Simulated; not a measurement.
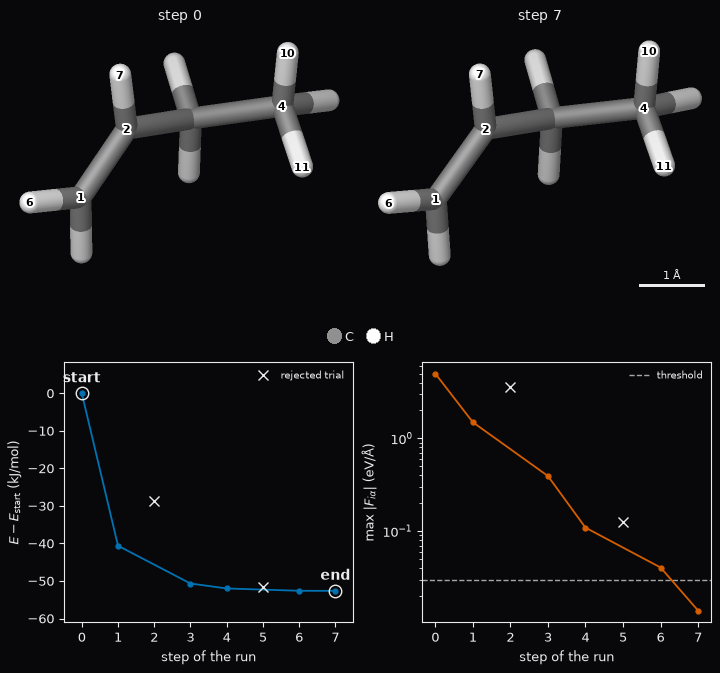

First and last geometry of a relaxation of C4H8 (coarse preliminary run), with the history of the run. Style: stick. Shown from a free direction.

The start comes from a force field.

These are results of RKS PBE-D4/def2-SVP, not measurements. (force threshold 0.03 eV/Å; at most 200 steps)

Read the history and describe the run.

Answer. It converged. After 5 accepted moves (7 points after the start) the energy has fallen by 52.6 kJ/mol. The largest force component goes from 5 to 0.014 eV/Å. The line search rejected the trial steps at points 2, 5 of the run, counted from 0. The atom that moves furthest after the best rigid fit is a C atom (0.080 Å). By element the largest moves are C 0.080 Å, H 0.059 Å. Near-neighbour distances that change, for instance: C–H 1.020 → 1.110 Å, C–C 1.298 → 1.344 Å, C–C 1.569 → 1.536 Å, C–H 1.123 → 1.109 Å. Among the angles between lasting bonds that change: C–C–C 107.1° → 113.1°, C–C–H 105.5° → 111.3°, H–C–H 112.8° → 107.4°. The run took of the order of 13 core-seconds on a shared host.
